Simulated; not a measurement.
## Molecular dynamics of BH2Cl2F (part 1 of 5)

- system: BH2Cl2F
- method: RKS PBE0/def2-SVP

It belongs to a series of runs on one base structure; here: dynamics from the highest image of the converged band. Figures and captions count atoms from 1; the log counts them from 0 in places.

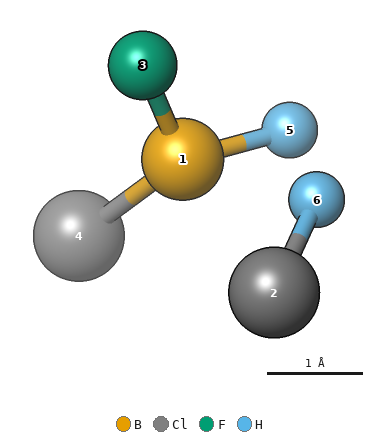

Fig. 1: The structure as given in the input (ball-and-stick view, seen at a tilt; atoms are numbered from 1 in the order of the input). Bond lengths as drawn: B–Cl 1.76 Å, B–F 1.32 Å, B–H 1.31 Å and Cl–H 1.53 Å.

## Input file
```yaml
crystal:
  periodic: [false, false, false]
  atoms:
    - { symbol: B, position_ang: [-0.075902, -0.313913, 0.029825] }
    - { symbol: Cl, position_ang: [-0.062428, 0.141024, 2.082522] }
    - { symbol: F, position_ang: [1.104874, 0.0336, -0.460476] }
    - { symbol: Cl, position_ang: [-1.572727, 0.238368, -0.720606] }
    - { symbol: H, position_ang: [-0.133851, -1.600178, 0.273993] }
    - { symbol: H, position_ang: [-0.088367, -1.147703, 1.251042] }
basis:
  gaussian: { orbitals: def2-SVP }
hamiltonian:
  xc: pbe0
md:
  timestep: 0.5
  n_steps: 200
  ensemble: nve
  temperature: 300.0
  initial_velocities: maxwell_boltzmann
  seed: 7285
```

Hardware: 1 thread of Arm Neoverse V2, 24 GiB of memory available, shared host.

Command:
```bash
dft run input.yaml --threads 1 --pin off --max-ram 2048MiB --backend cpu --events-out ev --progress --plain --runs-dir out
```

## The program's output
```
Engine: dft, aarch64-unknown-linux-gnu
Functional definition: PBE0
  parameter a = 0.25
  parameter kappa = 0.804
  parameter beta = 0.06672455060314922
  exchange = (1 - a)*pbe_x(kappa = kappa, mu = beta*pi^2/3) + a*exact_x
  correlation = pbe_c(beta = beta)
758 factors; integrals over basis functions are off by at most 4.5e-4 eV
mean field evaluation 1: about -28449.4755 eV, gradient 2.4e1 eV
mean field evaluation 2: about -28448.6134 eV, gradient 3.5e1 eV
mean field evaluation 4: about -28450.4101 eV, gradient 4.7e-1 eV
mean field evaluation 8: about -28450.4555 eV, gradient 4.3e-2 eV
mean field evaluation 16: about -28450.4555 eV, gradient 3.3e-5 eV
mean field -28450.45547611 eV, -1045.5349543359 hartree, gradient 3.3e-5 eV, S^2 0.000000; 0 other end points of the search recorded, 0 dependent functions left out
the calculation of the forces begins
reference -28450.45549440 eV, -1045.5349550078 hartree; 25, 25 occupied and 49, 49 virtual orbitals, 758 factors
md step     0: t =     0.00 fs  T =   300.0 K  F+E_penalty+E_count = -28450.45547611 eV  E_kin = 0.155112 eV  conserved = -28450.30036412 eV  (25 SCF iters)
these checks for a lower state are left out or cut short: starts, cluster_reference, orbital_swaps, neighbouring_geometries, increment
758 factors; integrals over basis functions are off by at most 4.6e-4 eV
mean field -28450.45372046 eV, -1045.5348898168 hartree, gradient 1.0e-5 eV, S^2 0.000000; 0 other end points of the search recorded, 0 dependent functions left out
the calculation of the forces begins
reference -28450.45373877 eV, -1045.5348904896 hartree; 25, 25 occupied and 49, 49 virtual orbitals, 758 factors
md step     1: t =     0.50 fs  T =   296.6 K  F+E_penalty+E_count = -28450.45372046 eV  E_kin = 0.153373 eV  conserved = -28450.30034769 eV  (31 SCF iters)
[... from here on the SCF iterations and repeated set-up lines of each step are left out, up to the last step ...]
md step     2: t =     1.00 fs  T =   286.9 K  F+E_penalty+E_count = -28450.44866140 eV  E_kin = 0.148348 eV  conserved = -28450.30031292 eV  (32 SCF iters)
md step     3: t =     1.50 fs  T =   271.9 K  F+E_penalty+E_count = -28450.44083137 eV  E_kin = 0.140565 eV  conserved = -28450.30026608 eV  (31 SCF iters)
md step     4: t =     2.00 fs  T =   252.9 K  F+E_penalty+E_count = -28450.43096163 eV  E_kin = 0.130748 eV  conserved = -28450.30021349 eV  (32 SCF iters)
md step     5: t =     2.50 fs  T =   231.5 K  F+E_penalty+E_count = -28450.41988139 eV  E_kin = 0.119720 eV  conserved = -28450.30016104 eV  (24 SCF iters)
md step     6: t =     3.00 fs  T =   209.5 K  F+E_penalty+E_count = -28450.40842442 eV  E_kin = 0.108311 eV  conserved = -28450.30011343 eV  (24 SCF iters)
md step     7: t =     3.50 fs  T =   188.1 K  F+E_penalty+E_count = -28450.39735155 eV  E_kin = 0.097277 eV  conserved = -28450.30007411 eV  (25 SCF iters)
md step     8: t =     4.00 fs  T =   168.7 K  F+E_penalty+E_count = -28450.38729200 eV  E_kin = 0.087246 eV  conserved = -28450.30004581 eV  (23 SCF iters)
md step     9: t =     4.50 fs  T =   152.2 K  F+E_penalty+E_count = -28450.37870169 eV  E_kin = 0.078672 eV  conserved = -28450.30002977 eV  (23 SCF iters)
md step    10: t =     5.00 fs  T =   138.9 K  F+E_penalty+E_count = -28450.37184060 eV  E_kin = 0.071814 eV  conserved = -28450.30002640 eV  (23 SCF iters)
md step    11: t =     5.50 fs  T =   129.1 K  F+E_penalty+E_count = -28450.36676611 eV  E_kin = 0.066731 eV  conserved = -28450.30003511 eV  (24 SCF iters)
md step    12: t =     6.00 fs  T =   122.4 K  F+E_penalty+E_count = -28450.36334321 eV  E_kin = 0.063289 eV  conserved = -28450.30005431 eV  (23 SCF iters)
md step    13: t =     6.50 fs  T =   118.3 K  F+E_penalty+E_count = -28450.36127160 eV  E_kin = 0.061190 eV  conserved = -28450.30008133 eV  (24 SCF iters)
md step    14: t =     7.00 fs  T =   116.1 K  F+E_penalty+E_count = -28450.36012969 eV  E_kin = 0.060017 eV  conserved = -28450.30011250 eV  (22 SCF iters)
md step    15: t =     7.50 fs  T =   114.7 K  F+E_penalty+E_count = -28450.35943478 eV  E_kin = 0.059291 eV  conserved = -28450.30014330 eV  (22 SCF iters)
md step    16: t =     8.00 fs  T =   113.2 K  F+E_penalty+E_count = -28450.35871563 eV  E_kin = 0.058547 eV  conserved = -28450.30016876 eV  (23 SCF iters)
md step    17: t =     8.50 fs  T =   111.0 K  F+E_penalty+E_count = -28450.35759056 eV  E_kin = 0.057406 eV  conserved = -28450.30018425 eV  (23 SCF iters)
md step    18: t =     9.00 fs  T =   107.6 K  F+E_penalty+E_count = -28450.35583947 eV  E_kin = 0.055653 eV  conserved = -28450.30018631 eV  (23 SCF iters)
md step    19: t =     9.50 fs  T =   103.1 K  F+E_penalty+E_count = -28450.35345487 eV  E_kin = 0.053281 eV  conserved = -28450.30017368 eV  (27 SCF iters)
md step    20: t =    10.00 fs  T =    97.7 K  F+E_penalty+E_count = -28450.35065707 eV  E_kin = 0.050508 eV  conserved = -28450.30014866 eV  (24 SCF iters)
md step    21: t =    10.50 fs  T =    92.3 K  F+E_penalty+E_count = -28450.34785942 eV  E_kin = 0.047743 eV  conserved = -28450.30011628 eV  (23 SCF iters)
md step    22: t =    11.00 fs  T =    88.0 K  F+E_penalty+E_count = -28450.34558565 eV  E_kin = 0.045501 eV  conserved = -28450.30008423 eV  (23 SCF iters)
md step    23: t =    11.50 fs  T =    85.7 K  F+E_penalty+E_count = -28450.34434987 eV  E_kin = 0.044289 eV  conserved = -28450.30006086 eV  (23 SCF iters)
md step    24: t =    12.00 fs  T =    86.0 K  F+E_penalty+E_count = -28450.34452840 eV  E_kin = 0.044476 eV  conserved = -28450.30005252 eV  (23 SCF iters)
md step    25: t =    12.50 fs  T =    89.4 K  F+E_penalty+E_count = -28450.34626121 eV  E_kin = 0.046199 eV  conserved = -28450.30006175 eV  (24 SCF iters)
md step    26: t =    13.00 fs  T =    95.4 K  F+E_penalty+E_count = -28450.34941408 eV  E_kin = 0.049328 eV  conserved = -28450.30008602 eV  (24 SCF iters)
md step    27: t =    13.50 fs  T =   103.5 K  F+E_penalty+E_count = -28450.35361763 eV  E_kin = 0.053499 eV  conserved = -28450.30011865 eV  (31 SCF iters)
md step    28: t =    14.00 fs  T =   112.6 K  F+E_penalty+E_count = -28450.35837114 eV  E_kin = 0.058221 eV  conserved = -28450.30015058 eV  (31 SCF iters)
md step    29: t =    14.50 fs  T =   121.9 K  F+E_penalty+E_count = -28450.36318008 eV  E_kin = 0.063007 eV  conserved = -28450.30017345 eV  (31 SCF iters)
md step    30: t =    15.00 fs  T =   130.6 K  F+E_penalty+E_count = -28450.36768491 eV  E_kin = 0.067503 eV  conserved = -28450.30018218 eV  (31 SCF iters)
md step    31: t =    15.50 fs  T =   138.4 K  F+E_penalty+E_count = -28450.37174562 eV  E_kin = 0.071571 eV  conserved = -28450.30017497 eV  (31 SCF iters)
md step    32: t =    16.00 fs  T =   145.7 K  F+E_penalty+E_count = -28450.37546909 eV  E_kin = 0.075315 eV  conserved = -28450.30015416 eV  (31 SCF iters)
md step    33: t =    16.50 fs  T =   152.9 K  F+E_penalty+E_count = -28450.37917825 eV  E_kin = 0.079054 eV  conserved = -28450.30012426 eV  (31 SCF iters)
md step    34: t =    17.00 fs  T =   161.0 K  F+E_penalty+E_count = -28450.38334207 eV  E_kin = 0.083251 eV  conserved = -28450.30009090 eV  (31 SCF iters)
md step    35: t =    17.50 fs  T =   171.0 K  F+E_penalty+E_count = -28450.38848553 eV  E_kin = 0.088426 eV  conserved = -28450.30005980 eV  (31 SCF iters)
md step    36: t =    18.00 fs  T =   183.9 K  F+E_penalty+E_count = -28450.39509757 eV  E_kin = 0.095061 eV  conserved = -28450.30003611 eV  (31 SCF iters)
md step    37: t =    18.50 fs  T =   200.2 K  F+E_penalty+E_count = -28450.40354820 eV  E_kin = 0.103525 eV  conserved = -28450.30002321 eV  (31 SCF iters)
md step    38: t =    19.00 fs  T =   220.5 K  F+E_penalty+E_count = -28450.41402572 eV  E_kin = 0.114002 eV  conserved = -28450.30002396 eV  (32 SCF iters)
md step    39: t =    19.50 fs  T =   244.6 K  F+E_penalty+E_count = -28450.42649395 eV  E_kin = 0.126455 eV  conserved = -28450.30003926 eV  (26 SCF iters)
md step    40: t =    20.00 fs  T =   272.0 K  F+E_penalty+E_count = -28450.44067888 eV  E_kin = 0.140611 eV  conserved = -28450.30006806 eV  (31 SCF iters)
md step    41: t =    20.50 fs  T =   301.7 K  F+E_penalty+E_count = -28450.45608817 eV  E_kin = 0.155981 eV  conserved = -28450.30010706 eV  (31 SCF iters)
md step    42: t =    21.00 fs  T =   332.5 K  F+E_penalty+E_count = -28450.47206816 eV  E_kin = 0.171918 eV  conserved = -28450.30015056 eV  (30 SCF iters)
md step    43: t =    21.50 fs  T =   363.0 K  F+E_penalty+E_count = -28450.48789840 eV  E_kin = 0.187708 eV  conserved = -28450.30019089 eV  (30 SCF iters)
md step    44: t =    22.00 fs  T =   392.0 K  F+E_penalty+E_count = -28450.50291555 eV  E_kin = 0.202696 eV  conserved = -28450.30021973 eV  (30 SCF iters)
md step    45: t =    22.50 fs  T =   418.6 K  F+E_penalty+E_count = -28450.51664759 eV  E_kin = 0.216418 eV  conserved = -28450.30022950 eV  (30 SCF iters)
md step    46: t =    23.00 fs  T =   442.4 K  F+E_penalty+E_count = -28450.52893224 eV  E_kin = 0.228716 eV  conserved = -28450.30021577 eV  (30 SCF iters)
md step    47: t =    23.50 fs  T =   463.8 K  F+E_penalty+E_count = -28450.53998550 eV  E_kin = 0.239807 eV  conserved = -28450.30017861 eV  (30 SCF iters)
md step    48: t =    24.00 fs  T =   484.0 K  F+E_penalty+E_count = -28450.55039484 eV  E_kin = 0.250271 eV  conserved = -28450.30012422 eV  (30 SCF iters)
md step    49: t =    24.50 fs  T =   504.7 K  F+E_penalty+E_count = -28450.56102123 eV  E_kin = 0.260957 eV  conserved = -28450.30006384 eV  (30 SCF iters)
md step    50: t =    25.00 fs  T =   527.6 K  F+E_penalty+E_count = -28450.57282267 eV  E_kin = 0.272811 eV  conserved = -28450.30001135 eV  (30 SCF iters)
md step    51: t =    25.50 fs  T =   554.4 K  F+E_penalty+E_count = -28450.58663702 eV  E_kin = 0.286657 eV  conserved = -28450.29997968 eV  (31 SCF iters)
md step    52: t =    26.00 fs  T =   586.0 K  F+E_penalty+E_count = -28450.60298102 eV  E_kin = 0.303004 eV  conserved = -28450.29997716 eV  (30 SCF iters)
md step    53: t =    26.50 fs  T =   622.6 K  F+E_penalty+E_count = -28450.62192326 eV  E_kin = 0.321919 eV  conserved = -28450.30000417 eV  (30 SCF iters)
md step    54: t =    27.00 fs  T =   663.4 K  F+E_penalty+E_count = -28450.64307269 eV  E_kin = 0.343019 eV  conserved = -28450.30005394 eV  (31 SCF iters)
md step    55: t =    27.50 fs  T =   707.0 K  F+E_penalty+E_count = -28450.66568387 eV  E_kin = 0.365570 eV  conserved = -28450.30011364 eV  (30 SCF iters)
md step    56: t =    28.00 fs  T =   751.8 K  F+E_penalty+E_count = -28450.68885337 eV  E_kin = 0.388686 eV  conserved = -28450.30016787 eV  (30 SCF iters)
md step    57: t =    28.50 fs  T =   796.0 K  F+E_penalty+E_count = -28450.71175510 eV  E_kin = 0.411553 eV  conserved = -28450.30020249 eV  (25 SCF iters)
md step    58: t =    29.00 fs  T =   838.7 K  F+E_penalty+E_count = -28450.73385610 eV  E_kin = 0.433648 eV  conserved = -28450.30020841 eV  (30 SCF iters)
md step    59: t =    29.50 fs  T =   879.8 K  F+E_penalty+E_count = -28450.75505606 eV  E_kin = 0.454872 eV  conserved = -28450.30018427 eV  (30 SCF iters)
md step    60: t =    30.00 fs  T =   919.8 K  F+E_penalty+E_count = -28450.77570709 eV  E_kin = 0.475569 eV  conserved = -28450.30013821 eV  (30 SCF iters)
md step    61: t =    30.50 fs  T =   960.1 K  F+E_penalty+E_count = -28450.79649227 eV  E_kin = 0.496406 eV  conserved = -28450.30008632 eV  (30 SCF iters)
md step    62: t =    31.00 fs  T =  1002.1 K  F+E_penalty+E_count = -28450.81818379 eV  E_kin = 0.518135 eV  conserved = -28450.30004872 eV  (29 SCF iters)
md step    63: t =    31.50 fs  T =  1046.9 K  F+E_penalty+E_count = -28450.84134494 eV  E_kin = 0.541302 eV  conserved = -28450.30004335 eV  (29 SCF iters)
md step    64: t =    32.00 fs  T =  1094.7 K  F+E_penalty+E_count = -28450.86607284 eV  E_kin = 0.565994 eV  conserved = -28450.30007862 eV  (29 SCF iters)
md step    65: t =    32.50 fs  T =  1144.5 K  F+E_penalty+E_count = -28450.89188221 eV  E_kin = 0.591732 eV  conserved = -28450.30015010 eV  (29 SCF iters)
md step    66: t =    33.00 fs  T =  1194.4 K  F+E_penalty+E_count = -28450.91778073 eV  E_kin = 0.617539 eV  conserved = -28450.30024162 eV  (29 SCF iters)
md step    67: t =    33.50 fs  T =  1242.0 K  F+E_penalty+E_count = -28450.94251255 eV  E_kin = 0.642181 eV  conserved = -28450.30033186 eV  (29 SCF iters)
md step    68: t =    34.00 fs  T =  1285.2 K  F+E_penalty+E_count = -28450.96487626 eV  E_kin = 0.664474 eV  conserved = -28450.30040179 eV  (29 SCF iters)
md step    69: t =    34.50 fs  T =  1322.1 K  F+E_penalty+E_count = -28450.98400998 eV  E_kin = 0.683571 eV  conserved = -28450.30043890 eV  (29 SCF iters)
md step    70: t =    35.00 fs  T =  1352.2 K  F+E_penalty+E_count = -28450.99957454 eV  E_kin = 0.699136 eV  conserved = -28450.30043846 eV  (29 SCF iters)
md step    71: t =    35.50 fs  T =  1375.9 K  F+E_penalty+E_count = -28451.01181091 eV  E_kin = 0.711407 eV  conserved = -28450.30040412 eV  (29 SCF iters)
md step    72: t =    36.00 fs  T =  1394.7 K  F+E_penalty+E_count = -28451.02147387 eV  E_kin = 0.721129 eV  conserved = -28450.30034508 eV  (29 SCF iters)
md step    73: t =    36.50 fs  T =  1410.7 K  F+E_penalty+E_count = -28451.02966990 eV  E_kin = 0.729395 eV  conserved = -28450.30027506 eV  (29 SCF iters)
md step    74: t =    37.00 fs  T =  1426.2 K  F+E_penalty+E_count = -28451.03762281 eV  E_kin = 0.737411 eV  conserved = -28450.30021151 eV  (29 SCF iters)
md step    75: t =    37.50 fs  T =  1443.3 K  F+E_penalty+E_count = -28451.04639231 eV  E_kin = 0.746220 eV  conserved = -28450.30017200 eV  (27 SCF iters)
md step    76: t =    38.00 fs  T =  1463.0 K  F+E_penalty+E_count = -28451.05660173 eV  E_kin = 0.756434 eV  conserved = -28450.30016800 eV  (29 SCF iters)
md step    77: t =    38.50 fs  T =  1485.5 K  F+E_penalty+E_count = -28451.06826131 eV  E_kin = 0.768061 eV  conserved = -28450.30020032 eV  (29 SCF iters)
md step    78: t =    39.00 fs  T =  1509.5 K  F+E_penalty+E_count = -28451.08075408 eV  E_kin = 0.780495 eV  conserved = -28450.30025912 eV  (29 SCF iters)
md step    79: t =    39.50 fs  T =  1533.1 K  F+E_penalty+E_count = -28451.09299271 eV  E_kin = 0.792666 eV  conserved = -28450.30032648 eV  (29 SCF iters)
md step    80: t =    40.00 fs  T =  1553.7 K  F+E_penalty+E_count = -28451.10370990 eV  E_kin = 0.803330 eV  conserved = -28450.30038034 eV  (29 SCF iters)
md step    81: t =    40.50 fs  T =  1569.3 K  F+E_penalty+E_count = -28451.11181260 eV  E_kin = 0.811412 eV  conserved = -28450.30040101 eV  (29 SCF iters)
md step    82: t =    41.00 fs  T =  1578.8 K  F+E_penalty+E_count = -28451.11669776 eV  E_kin = 0.816319 eV  conserved = -28450.30037886 eV  (29 SCF iters)
md step    83: t =    41.50 fs  T =  1582.3 K  F+E_penalty+E_count = -28451.11842278 eV  E_kin = 0.818106 eV  conserved = -28450.30031698 eV  (29 SCF iters)
md step    84: t =    42.00 fs  T =  1581.0 K  F+E_penalty+E_count = -28451.11767927 eV  E_kin = 0.817449 eV  conserved = -28450.30023051 eV  (29 SCF iters)
md step    85: t =    42.50 fs  T =  1577.1 K  F+E_penalty+E_count = -28451.11558202 eV  E_kin = 0.815440 eV  conserved = -28450.30014182 eV  (29 SCF iters)
md step    86: t =    43.00 fs  T =  1572.9 K  F+E_penalty+E_count = -28451.11334462 eV  E_kin = 0.813272 eV  conserved = -28450.30007311 eV  (29 SCF iters)
md step    87: t =    43.50 fs  T =  1570.3 K  F+E_penalty+E_count = -28451.11195023 eV  E_kin = 0.811911 eV  conserved = -28450.30003936 eV  (29 SCF iters)
md step    88: t =    44.00 fs  T =  1570.2 K  F+E_penalty+E_count = -28451.11192560 eV  E_kin = 0.811882 eV  conserved = -28450.30004364 eV  (29 SCF iters)
md step    89: t =    44.50 fs  T =  1572.8 K  F+E_penalty+E_count = -28451.11328456 eV  E_kin = 0.813207 eV  conserved = -28450.30007794 eV  (29 SCF iters)
md step    90: t =    45.00 fs  T =  1577.3 K  F+E_penalty+E_count = -28451.11563357 eV  E_kin = 0.815506 eV  conserved = -28450.30012729 eV  (29 SCF iters)
md step    91: t =    45.50 fs  T =  1582.5 K  F+E_penalty+E_count = -28451.11837746 eV  E_kin = 0.818200 eV  conserved = -28450.30017709 eV  (29 SCF iters)
md step    92: t =    46.00 fs  T =  1587.3 K  F+E_penalty+E_count = -28451.12093652 eV  E_kin = 0.820722 eV  conserved = -28450.30021480 eV  (29 SCF iters)
md step    93: t =    46.50 fs  T =  1591.2 K  F+E_penalty+E_count = -28451.12292144 eV  E_kin = 0.822689 eV  conserved = -28450.30023273 eV  (29 SCF iters)
md step    94: t =    47.00 fs  T =  1593.7 K  F+E_penalty+E_count = -28451.12423513 eV  E_kin = 0.824006 eV  conserved = -28450.30022943 eV  (25 SCF iters)
md step    95: t =    47.50 fs  T =  1595.4 K  F+E_penalty+E_count = -28451.12509551 eV  E_kin = 0.824889 eV  conserved = -28450.30020604 eV  (29 SCF iters)
md step    96: t =    48.00 fs  T =  1597.2 K  F+E_penalty+E_count = -28451.12599742 eV  E_kin = 0.825829 eV  conserved = -28450.30016857 eV  (29 SCF iters)
md step    97: t =    48.50 fs  T =  1600.4 K  F+E_penalty+E_count = -28451.12760892 eV  E_kin = 0.827482 eV  conserved = -28450.30012688 eV  (29 SCF iters)
md step    98: t =    49.00 fs  T =  1606.3 K  F+E_penalty+E_count = -28451.13061060 eV  E_kin = 0.830517 eV  conserved = -28450.30009381 eV  (29 SCF iters)
md step    99: t =    49.50 fs  T =  1615.8 K  F+E_penalty+E_count = -28451.13549292 eV  E_kin = 0.835410 eV  conserved = -28450.30008252 eV  (29 SCF iters)
md step   100: t =    50.00 fs  T =  1629.0 K  F+E_penalty+E_count = -28451.14235532 eV  E_kin = 0.842253 eV  conserved = -28450.30010230 eV  (29 SCF iters)
md step   101: t =    50.50 fs  T =  1645.2 K  F+E_penalty+E_count = -28451.15077392 eV  E_kin = 0.850621 eV  conserved = -28450.30015318 eV  (29 SCF iters)
md step   102: t =    51.00 fs  T =  1662.5 K  F+E_penalty+E_count = -28451.15980922 eV  E_kin = 0.859585 eV  conserved = -28450.30022463 eV  (28 SCF iters)
md step   103: t =    51.50 fs  T =  1678.6 K  F+E_penalty+E_count = -28451.16818163 eV  E_kin = 0.867884 eV  conserved = -28450.30029713 eV  (28 SCF iters)
md step   104: t =    52.00 fs  T =  1690.8 K  F+E_penalty+E_count = -28451.17458243 eV  E_kin = 0.874234 eV  conserved = -28450.30034883 eV  (29 SCF iters)
md step   105: t =    52.50 fs  T =  1697.5 K  F+E_penalty+E_count = -28451.17802135 eV  E_kin = 0.877658 eV  conserved = -28450.30036353 eV  (29 SCF iters)
md step   106: t =    53.00 fs  T =  1697.6 K  F+E_penalty+E_count = -28451.17808717 eV  E_kin = 0.877750 eV  conserved = -28450.30033705 eV  (29 SCF iters)
md step   107: t =    53.50 fs  T =  1691.8 K  F+E_penalty+E_count = -28451.17502517 eV  E_kin = 0.874746 eV  conserved = -28450.30027890 eV  (29 SCF iters)
md step   108: t =    54.00 fs  T =  1681.5 K  F+E_penalty+E_count = -28451.16960615 eV  E_kin = 0.869397 eV  conserved = -28450.30020877 eV  (29 SCF iters)
md step   109: t =    54.50 fs  T =  1668.5 K  F+E_penalty+E_count = -28451.16284287 eV  E_kin = 0.862695 eV  conserved = -28450.30014766 eV  (28 SCF iters)
md step   110: t =    55.00 fs  T =  1654.7 K  F+E_penalty+E_count = -28451.15567399 eV  E_kin = 0.855564 eV  conserved = -28450.30011039 eV  (28 SCF iters)
md step   111: t =    55.50 fs  T =  1641.3 K  F+E_penalty+E_count = -28451.14873491 eV  E_kin = 0.848634 eV  conserved = -28450.30010097 eV  (29 SCF iters)
md step   112: t =    56.00 fs  T =  1628.8 K  F+E_penalty+E_count = -28451.14228464 eV  E_kin = 0.842171 eV  conserved = -28450.30011336 eV  (26 SCF iters)
md step   113: t =    56.50 fs  T =  1617.2 K  F+E_penalty+E_count = -28451.13627879 eV  E_kin = 0.836142 eV  conserved = -28450.30013661 eV  (29 SCF iters)
md step   114: t =    57.00 fs  T =  1606.0 K  F+E_penalty+E_count = -28451.13051837 eV  E_kin = 0.830358 eV  conserved = -28450.30016047 eV  (29 SCF iters)
```

Run time: the PBE0/def2-SVP dynamics run behind this (6 atoms in its input) needed 8 min of wall time on one thread of Arm Neoverse V2. The machine was shared, and the program was a development build.
